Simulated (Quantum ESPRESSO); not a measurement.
# Carriers in NaLaTe2 (invented, started as CuAu-ordered zincblende), part 5 of 7

How do electrons and holes move in NaLaTe2 (invented, started as CuAu-ordered zincblende)? Find the band edges, their curvature and the transport coefficients against doping.

Quantum ESPRESSO 7.5; DFT PBEsol, scalar-relativistic, plane waves, GBRV ultrasoft pseudopotentials.

So far, gap on the ground-state mesh (eV): step 2 (a first look on a coarse mesh) 1.87; step 3 (relaxing the structure) 2.18. The relaxed cell has a = 4.991, c = 7.228 Å (conventional setting).

## 6. Bands along a path

Eigenvalues along a path through the zone show the dispersion between the points of the mesh.

A path through the symmetry points, for the eye.

bands.in

```
 &control
  verbosity = 'high'
    calculation='bands',
    prefix='x',
    outdir='./tmp',
    pseudo_dir='./pseudo',
 /
 &system
  nbnd = 26
    ibrav=0,
    nat=4,
    ntyp=3,
    ecutwfc=45.0,
    ecutrho=270.0,
    occupations='fixed',
 /
 &electrons
  diago_full_acc = .true.
  diago_thr_init = 1.0d-9
    conv_thr=1.0d-12,
    mixing_beta=0.7,
    electron_maxstep=100,
 /
ATOMIC_SPECIES
 Na     22.9898  Na.upf
 La    138.9055  La.upf
 Te    127.6000  Te.upf
CELL_PARAMETERS angstrom
     4.990929719    0.000000000    0.000000000
     0.000000000    4.990929719    0.000000000
     0.000000000    0.000000000    7.228454921
ATOMIC_POSITIONS crystal
 Na     0.000000000   0.000000000   0.000000000
 La     0.500000000   0.500000000   0.500000000
 Te     0.000000000   0.500000000   0.253769319
 Te     0.500000000   0.000000000   0.746230681
K_POINTS crystal
 75
   0.000000000  0.000000000  0.000000000 1
   0.000000000  0.062500000  0.000000000 1
   0.000000000  0.125000000  0.000000000 1
   0.000000000  0.187500000  0.000000000 1
   0.000000000  0.250000000  0.000000000 1
   0.000000000  0.312500000  0.000000000 1
   0.000000000  0.375000000  0.000000000 1
   0.000000000  0.437500000  0.000000000 1
      [... 67 more points cut here ...]
```

Started as:

```
OMP_NUM_THREADS=1 mpirun -n 4 pw.x -nk 4 -in bands.in > bands.out
```

The program printed:

```text
[banner, memory and clock lines left out]
Program PWSCF v.7.5

     Atomic positions and unit cell read from directory:
     ./tmp/x.save/

     Message from routine setup:
     using ibrav=0 with symmetry is DISCOURAGED, use correct ibrav instead

     G-vector sticks info

     bravais-lattice index     =            0
     lattice parameter (alat)  =       9.4315  a.u.
     unit-cell volume          =    1215.0803 (a.u.)^3
     number of atoms/cell      =            4
     number of atomic types    =            3
     number of electrons       =        32.00
     number of Kohn-Sham states=           26
     kinetic-energy cutoff     =      45.0000  Ry
     charge density cutoff     =     270.0000  Ry
     Exchange-correlation= SLA  PW   PSX  PSC
                           (   1   4  10   8   0   0   0)

     celldm(1)=   9.431490  celldm(2)=   0.000000  celldm(3)=   0.000000
     celldm(4)=   0.000000  celldm(5)=   0.000000  celldm(6)=   0.000000

     crystal axes: (cart. coord. in units of alat)
               a(1) = (   1.000000   0.000000   0.000000 )
               a(2) = (   0.000000   1.000000   0.000000 )
               a(3) = (   0.000000   0.000000   1.448318 )

     reciprocal axes: (cart. coord. in units 2 pi/alat)
               b(1) = (  1.000000  0.000000  0.000000 )
               b(2) = (  0.000000  1.000000  0.000000 )
               b(3) = (  0.000000  0.000000  0.690456 )

     PseudoPot. # 1 for Na read from file:
     ./pseudo/Na.upf
     Pseudo is Ultrasoft, Zval =  9.0
     Using radial grid of  819 points,  5 beta functions with:
                l(1) =   0
                l(2) =   0
                l(3) =   1
                l(4) =   1
                l(5) =   2
     Q(r) pseudized with  8 coefficients,  rinner =    1.250   1.250   1.250
                                                       1.250   1.250

     PseudoPot. # 2 for La read from file:
     ./pseudo/La.upf
     Pseudo is Ultrasoft + core correction, Zval = 11.0
     Using radial grid of  995 points,  8 beta functions with:
                l(1) =   0
                l(2) =   0
                l(3) =   1
                l(4) =   1
                l(5) =   2
                l(6) =   2
                l(7) =   3
                l(8) =   3
     Q(r) pseudized with  8 coefficients,  rinner =    1.700   1.700   1.700
                                                       1.700   1.700   1.700
                                                       1.700

     PseudoPot. # 3 for Te read from file:
     ./pseudo/Te.upf
     Pseudo is Ultrasoft + core correction, Zval =  6.0
     Using radial grid of  891 points,  5 beta functions with:
                l(1) =   0
                l(2) =   0
                l(3) =   1
                l(4) =   1
                l(5) =   2
     Q(r) pseudized with  6 coefficients,  rinner =    1.800   1.800   1.800
                                                       1.800   1.800

     atomic species   valence    mass     pseudopotential
     Na                9.00    22.98980     Na( 1.00)
     La               11.00   138.90550     La( 1.00)
     Te                6.00   127.60000     Te( 1.00)

      8 Sym. Ops. (no inversion) found

   Cartesian axes

     site n.     atom                  positions (alat units)
         1        Na     tau(   1) = (   0.0000000   0.0000000   0.0000000  )
         2        La     tau(   2) = (   0.5000000   0.5000000   0.7241592  )
         3        Te     tau(   3) = (   0.0000000   0.5000000   0.3675388  )
         4        Te     tau(   4) = (   0.5000000   0.0000000   1.0807796  )

   Crystallographic axes

     site n.     atom                  positions (cryst. coord.)
         1        Na     tau(   1) = (  0.0000000  0.0000000  0.0000000  )
         2        La     tau(   2) = (  0.5000000  0.5000000  0.5000000  )
         3        Te     tau(   3) = (  0.0000000  0.5000000  0.2537693  )
         4        Te     tau(   4) = (  0.5000000  0.0000000  0.7462307  )

     number of k points=    75
                       cart. coord. in units 2pi/alat
        k(    1) = (   0.0000000   0.0000000   0.0000000), wk =   0.0266667
        k(    2) = (   0.0000000   0.0625000   0.0000000), wk =   0.0266667
        k(    3) = (   0.0000000   0.1250000   0.0000000), wk =   0.0266667
        k(    4) = (   0.0000000   0.1875000   0.0000000), wk =   0.0266667
        k(    5) = (   0.0000000   0.2500000   0.0000000), wk =   0.0266667
        k(    6) = (   0.0000000   0.3125000   0.0000000), wk =   0.0266667
        [...]

                       cryst. coord.
        k(    1) = (   0.0000000   0.0000000   0.0000000), wk =   0.0266667
        k(    2) = (   0.0000000   0.0625000   0.0000000), wk =   0.0266667
        k(    3) = (   0.0000000   0.1250000   0.0000000), wk =   0.0266667
        k(    4) = (   0.0000000   0.1875000   0.0000000), wk =   0.0266667
        k(    5) = (   0.0000000   0.2500000   0.0000000), wk =   0.0266667
        k(    6) = (   0.0000000   0.3125000   0.0000000), wk =   0.0266667
        [...]

     Dense  grid:    91059 G-vectors     FFT dimensions: (  50,  50,  72)

     Smooth grid:    49603 G-vectors     FFT dimensions: (  45,  45,  60)

     Dynamical RAM for                 wfc:       2.46 MB

     Dynamical RAM for     wfc (w. buffer):       2.46 MB

     Dynamical RAM for           str. fact:       4.17 MB

     Dynamical RAM for           local pot:       0.00 MB

     Dynamical RAM for          nlocal pot:       6.71 MB

     Dynamical RAM for                qrad:       9.50 MB

     Dynamical RAM for          rho,v,vnew:       8.29 MB

     Dynamical RAM for           G-vectors:       5.59 MB

     Dynamical RAM for          h,s,v(r/c):       0.12 MB

     Dynamical RAM for          <psi|beta>:       0.03 MB

     Dynamical RAM for                 psi:       4.91 MB

     Dynamical RAM for                hpsi:       4.91 MB

     Dynamical RAM for                spsi:       4.91 MB

     Dynamical RAM for      wfcinit/wfcrot:       4.93 MB

     Dynamical RAM for           addusdens:     194.52 MB

     The potential is recalculated from file :
     ./tmp/x.save/charge-density

     negative rho (up, down):  5.522E-02 0.000E+00
     Starting wfcs are   33 randomized atomic wfcs

     Band Structure Calculation
     Davidson diagonalization with overlap

     Computing kpt #:     1  of    19 on this pool

     Computing kpt #:     2  of    19 on this pool

     Computing kpt #:     3  of    19 on this pool

     Computing kpt #:     4  of    19 on this pool

     Computing kpt #:     5  of    19 on this pool

     Computing kpt #:     6  of    19 on this pool

     Computing kpt #:     7  of    19 on this pool

     Computing kpt #:     8  of    19 on this pool

     Computing kpt #:     9  of    19 on this pool

     Computing kpt #:    10  of    19 on this pool

     Computing kpt #:    11  of    19 on this pool

     Computing kpt #:    12  of    19 on this pool

     Computing kpt #:    13  of    19 on this pool

     Computing kpt #:    14  of    19 on this pool

     Computing kpt #:    15  of    19 on this pool

     Computing kpt #:    16  of    19 on this pool

     Computing kpt #:    17  of    19 on this pool

     Computing kpt #:    18  of    19 on this pool

     Computing kpt #:    19  of    19 on this pool

     ethr =  1.00E-09,  avg # of iterations = 40.9

     End of band structure calculation

          k = 0.0000 0.0000 0.0000 (  6169 PWs)   bands (ev):

   -48.1524 -29.6344 -20.2434 -20.2434 -20.2368 -13.3938 -13.2755 -13.2755
    -6.8331  -6.4093   0.8042   1.5652   1.5652   1.6797   2.3755   2.3755
     4.7072   5.1856   5.3234   5.3715   5.3715   5.4447   5.4447   5.4569
     5.7548   5.7836

          k = 0.0000 0.0625 0.0000 (  6175 PWs)   bands (ev):

   -48.1524 -29.6344 -20.2434 -20.2434 -20.2368 -13.3933 -13.2795 -13.2753
    -6.8247  -6.4092   0.8235   1.5398   1.5693   1.6943   2.3182   2.3704
     4.7485   5.1921   5.3223   5.3662   5.3716   5.4320   5.4398   5.4795
     5.7605   5.7866

          k = 0.0000 0.1250 0.0000 (  6180 PWs)   bands (ev):

   -48.1524 -29.6341 -20.2436 -20.2434 -20.2367 -13.3920 -13.2908 -13.2748
    -6.8005  -6.4091   0.8780   1.4825   1.5811   1.7234   2.1703   2.3558
     4.8435   5.2070   5.3191   5.3548   5.3708   5.4193   5.4286   5.5040
     5.7782   5.7975

          k = 0.0000 0.1875 0.0000 (  6188 PWs)   bands (ev):

   -48.1524 -29.6337 -20.2438 -20.2434 -20.2367 -13.3902 -13.3074 -13.2741
    -6.7631  -6.4104   0.9570   1.4174   1.5990   1.7453   1.9907   2.3335
     4.9411   5.2189   5.3134   5.3418   5.3659   5.4013   5.4192   5.5113
     5.8090   5.8262

     [... levels at further points cut ...]
          k = 0.5000 0.5000 0.3452 (  6208 PWs)   bands (ev):

   -48.1524 -29.6296 -20.2446 -20.2446 -20.2363 -13.3883 -13.3883 -13.3353
    -6.3995  -6.3995   1.1154   1.1905   1.5049   1.7253   2.0881   2.0881
     4.9775   4.9775   5.2590   5.2823   5.2823   5.3470   5.4161   5.4161
     5.4231   6.0946

     XML data file, pseudopotentials, collected wavefunctions
```

Wall time 42 s (4 MPI ranks of Arm Neoverse V2, shared host); peak memory 0.26 GiB.

The electronic bands at the labelled points (eV, zero at the Fermi or highest occupied level of the dense run; v1 is the highest filled band, c1 the lowest empty one):

```
    point     v4     v3     v2     v1    c1    c2    c3    c4
        Γ  -0.96  -0.85  -0.15  -0.15  2.18  2.66  2.79  2.84
        X  -1.06  -0.85  -0.49  -0.30  2.58  2.71  2.74  2.76
        M  -0.49  -0.46  -0.46  -0.43  2.35  2.35  2.74  2.81
        Γ  -0.96  -0.85  -0.15  -0.15  2.18  2.66  2.79  2.84
        Z  -1.07  -1.07   0.00   0.00  2.53  2.72  2.72  2.79
        R  -0.87  -0.85  -0.38  -0.28  2.68  2.71  2.73  2.75
        A  -1.02  -0.80  -0.44  -0.44  2.45  2.45  2.73  2.75
        Z  -1.07  -1.07   0.00   0.00  2.53  2.72  2.72  2.79
jump to X  -1.06  -0.85  -0.49  -0.30  2.58  2.71  2.74  2.76
        R  -0.87  -0.85  -0.38  -0.28  2.68  2.71  2.73  2.75
jump to M  -0.49  -0.46  -0.46  -0.43  2.35  2.35  2.74  2.81
        A  -1.02  -0.80  -0.44  -0.44  2.45  2.45  2.73  2.75
```

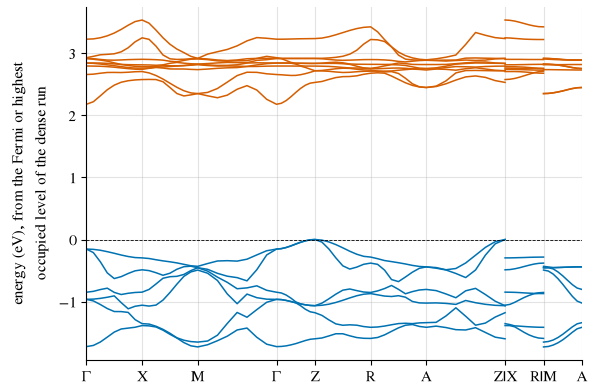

Electronic bands along the path; lines of filled and empty bands in two colours.

On this path the gap is indirect, 2.18 eV, with the valence top at Z and the conduction bottom at Γ. The least direct gap is 2.33 eV.

## 7. Search between mesh points

An extremum need not lie on a mesh point. Small steps around each candidate give slope and curvature, and a Newton step moves towards the true extremum.

bands.in, as its differences from that of step 6:

```diff
@@ -37,11 +37,11 @@
 K_POINTS crystal
- 75
-   0.000000000  0.000000000  0.000000000 1
-   0.000000000  0.062500000  0.000000000 1
-   0.000000000  0.125000000  0.000000000 1
-   0.000000000  0.187500000  0.000000000 1
-   0.000000000  0.250000000  0.000000000 1
-   0.000000000  0.312500000  0.000000000 1
-   0.000000000  0.375000000  0.000000000 1
-   0.000000000  0.437500000  0.000000000 1
-      [... 67 more points cut here ...]
+ 38
+   0.416666667  0.416666667  0.000000000 1
+   0.458333333  0.416666667  0.000000000 1
+   0.416666667  0.458333333  0.000000000 1
+   0.416666667  0.416666667  0.060346596 1
+   0.446129449  0.446129449  0.000000000 1
+   0.446129449  0.387203884  0.000000000 1
+   0.446129449  0.416666667  0.042671488 1
+   0.446129449  0.416666667 -0.042671488 1
+      [... 30 more points cut here ...]
```

The program printed:

```text
[banner, memory and clock lines left out]
Program PWSCF v.7.5

     Atomic positions and unit cell read from directory:
     ./tmp/x.save/

     Message from routine setup:
     using ibrav=0 with symmetry is DISCOURAGED, use correct ibrav instead

     G-vector sticks info

     bravais-lattice index     =            0
     lattice parameter (alat)  =       9.4315  a.u.
     unit-cell volume          =    1215.0803 (a.u.)^3
     number of atoms/cell      =            4
     number of atomic types    =            3
     number of electrons       =        32.00
     number of Kohn-Sham states=           26
     kinetic-energy cutoff     =      45.0000  Ry
     charge density cutoff     =     270.0000  Ry
     Exchange-correlation= SLA  PW   PSX  PSC
                           (   1   4  10   8   0   0   0)

     celldm(1)=   9.431490  celldm(2)=   0.000000  celldm(3)=   0.000000
     celldm(4)=   0.000000  celldm(5)=   0.000000  celldm(6)=   0.000000

     crystal axes: (cart. coord. in units of alat)
               a(1) = (   1.000000   0.000000   0.000000 )
               a(2) = (   0.000000   1.000000   0.000000 )
               a(3) = (   0.000000   0.000000   1.448318 )

     reciprocal axes: (cart. coord. in units 2 pi/alat)
               b(1) = (  1.000000  0.000000  0.000000 )
               b(2) = (  0.000000  1.000000  0.000000 )
               b(3) = (  0.000000  0.000000  0.690456 )

     PseudoPot. # 1 for Na read from file:
     ./pseudo/Na.upf
     Pseudo is Ultrasoft, Zval =  9.0
     Using radial grid of  819 points,  5 beta functions with:
                l(1) =   0
                l(2) =   0
                l(3) =   1
                l(4) =   1
                l(5) =   2
     Q(r) pseudized with  8 coefficients,  rinner =    1.250   1.250   1.250
                                                       1.250   1.250

     PseudoPot. # 2 for La read from file:
     ./pseudo/La.upf
     Pseudo is Ultrasoft + core correction, Zval = 11.0
     Using radial grid of  995 points,  8 beta functions with:
                l(1) =   0
                l(2) =   0
                l(3) =   1
                l(4) =   1
                l(5) =   2
                l(6) =   2
                l(7) =   3
                l(8) =   3
     Q(r) pseudized with  8 coefficients,  rinner =    1.700   1.700   1.700
                                                       1.700   1.700   1.700
                                                       1.700

     PseudoPot. # 3 for Te read from file:
     ./pseudo/Te.upf
     Pseudo is Ultrasoft + core correction, Zval =  6.0
     Using radial grid of  891 points,  5 beta functions with:
                l(1) =   0
                l(2) =   0
                l(3) =   1
                l(4) =   1
                l(5) =   2
     Q(r) pseudized with  6 coefficients,  rinner =    1.800   1.800   1.800
                                                       1.800   1.800

     atomic species   valence    mass     pseudopotential
     Na                9.00    22.98980     Na( 1.00)
     La               11.00   138.90550     La( 1.00)
     Te                6.00   127.60000     Te( 1.00)

      8 Sym. Ops. (no inversion) found

   Cartesian axes

     site n.     atom                  positions (alat units)
         1        Na     tau(   1) = (   0.0000000   0.0000000   0.0000000  )
         2        La     tau(   2) = (   0.5000000   0.5000000   0.7241592  )
         3        Te     tau(   3) = (   0.0000000   0.5000000   0.3675388  )
         4        Te     tau(   4) = (   0.5000000   0.0000000   1.0807796  )

   Crystallographic axes

     site n.     atom                  positions (cryst. coord.)
         1        Na     tau(   1) = (  0.0000000  0.0000000  0.0000000  )
         2        La     tau(   2) = (  0.5000000  0.5000000  0.5000000  )
         3        Te     tau(   3) = (  0.0000000  0.5000000  0.2537693  )
         4        Te     tau(   4) = (  0.5000000  0.0000000  0.7462307  )

     number of k points=    38
                       cart. coord. in units 2pi/alat
        k(    1) = (   0.4166667   0.4166667   0.0000000), wk =   0.0526316
        k(    2) = (   0.4583333   0.4166667   0.0000000), wk =   0.0526316
        k(    3) = (   0.4166667   0.4583333   0.0000000), wk =   0.0526316
        k(    4) = (   0.4166667   0.4166667   0.0416667), wk =   0.0526316
        k(    5) = (   0.4461294   0.4461294   0.0000000), wk =   0.0526316
        k(    6) = (   0.4461294   0.3872039   0.0000000), wk =   0.0526316
        [...]

                       cryst. coord.
        k(    1) = (   0.4166667   0.4166667   0.0000000), wk =   0.0526316
        k(    2) = (   0.4583333   0.4166667   0.0000000), wk =   0.0526316
        k(    3) = (   0.4166667   0.4583333   0.0000000), wk =   0.0526316
        k(    4) = (   0.4166667   0.4166667   0.0603466), wk =   0.0526316
        k(    5) = (   0.4461294   0.4461294   0.0000000), wk =   0.0526316
        k(    6) = (   0.4461294   0.3872039   0.0000000), wk =   0.0526316
        [...]

     Dense  grid:    91059 G-vectors     FFT dimensions: (  50,  50,  72)

     Smooth grid:    49603 G-vectors     FFT dimensions: (  45,  45,  60)

     Dynamical RAM for                 wfc:       2.46 MB

     Dynamical RAM for     wfc (w. buffer):       2.46 MB

     Dynamical RAM for           str. fact:       4.17 MB

     Dynamical RAM for           local pot:       0.00 MB

     Dynamical RAM for          nlocal pot:       6.71 MB

     Dynamical RAM for                qrad:       9.50 MB

     Dynamical RAM for          rho,v,vnew:       8.29 MB

     Dynamical RAM for           G-vectors:       5.59 MB

     Dynamical RAM for          h,s,v(r/c):       0.12 MB

     Dynamical RAM for          <psi|beta>:       0.03 MB

     Dynamical RAM for                 psi:       4.91 MB

     Dynamical RAM for                hpsi:       4.91 MB

     Dynamical RAM for                spsi:       4.91 MB

     Dynamical RAM for      wfcinit/wfcrot:       4.93 MB

     Dynamical RAM for           addusdens:     194.52 MB

     The potential is recalculated from file :
     ./tmp/x.save/charge-density

     negative rho (up, down):  5.522E-02 0.000E+00
     Starting wfcs are   33 randomized atomic wfcs

     Band Structure Calculation
     Davidson diagonalization with overlap

     Computing kpt #:     1  of    10 on this pool

     Computing kpt #:     2  of    10 on this pool

     Computing kpt #:     3  of    10 on this pool

     Computing kpt #:     4  of    10 on this pool

     Computing kpt #:     5  of    10 on this pool

     Computing kpt #:     6  of    10 on this pool

     Computing kpt #:     7  of    10 on this pool

     Computing kpt #:     8  of    10 on this pool

     Computing kpt #:     9  of    10 on this pool

     Computing kpt #:    10  of    10 on this pool

     ethr =  1.00E-09,  avg # of iterations = 31.7

     End of band structure calculation

          k = 0.4167 0.4167 0.0000 (  6214 PWs)   bands (ev):

   -48.1524 -29.6299 -20.2445 -20.2445 -20.2363 -13.3862 -13.3813 -13.3335
    -6.4262  -6.3982   0.8564   0.9130   1.9650   1.9796   2.0297   2.1594
     4.8263   4.9141   5.2783   5.3273   5.3371   5.3663   5.4186   5.4304
     5.5278   5.5626

          k = 0.4583 0.4167 0.0000 (  6213 PWs)   bands (ev):

   -48.1524 -29.6298 -20.2446 -20.2445 -20.2363 -13.3879 -13.3832 -13.3340
    -6.4139  -6.3993   0.8381   0.8958   1.9829   2.0022   2.0654   2.1388
     4.8417   4.9017   5.2739   5.3309   5.3392   5.3640   5.4243   5.4351
     5.5147   5.5271

          k = 0.4167 0.4583 0.0000 (  6213 PWs)   bands (ev):

   -48.1524 -29.6298 -20.2446 -20.2445 -20.2363 -13.3879 -13.3832 -13.3340
    -6.4139  -6.3993   0.8381   0.8958   1.9829   2.0022   2.0654   2.1388
     4.8417   4.9017   5.2739   5.3309   5.3392   5.3640   5.4243   5.4351
     5.5147   5.5271

          k = 0.4167 0.4167 0.0417 (  6225 PWs)   bands (ev):

   -48.1524 -29.6299 -20.2445 -20.2445 -20.2363 -13.3862 -13.3813 -13.3335
    -6.4260  -6.3984   0.8629   0.9201   1.9435   1.9941   2.0197   2.1541
     4.8309   4.9165   5.2783   5.3271   5.3369   5.3658   5.4178   5.4301
     5.5073   5.6021

     [... levels at further points cut ...]
          k = 0.3333 0.3039 0.0295 (  6210 PWs)   bands (ev):

   -48.1524 -29.6310 -20.2443 -20.2442 -20.2364 -13.3830 -13.3572 -13.3245
    -6.5227  -6.4023   0.9661   1.1577   1.6670   1.8509   1.9409   2.1857
     4.8542   5.0547   5.2938   5.3231   5.3332   5.3814   5.3985   5.4130
     5.5844   5.8411

     XML data file, pseudopotentials, collected wavefunctions
```

Run time: 20 s. Hardware: 4 MPI ranks; peak memory 0.26 GiB; 80 s of CPU time.

(Continued in part 6 of 7.)

[Launcher and loader lines and one remark on files are left out of these logs.]

[Logs are printed without paths, hosts, clocks, repeated set-up lines and the standing remarks that a program may print on its own settings, such as how far it seeks lower states.]

[Hosts, paths, dates, database ids (printed as entryN), source tags and the programs' standing remarks are cut or masked in the printed files.]
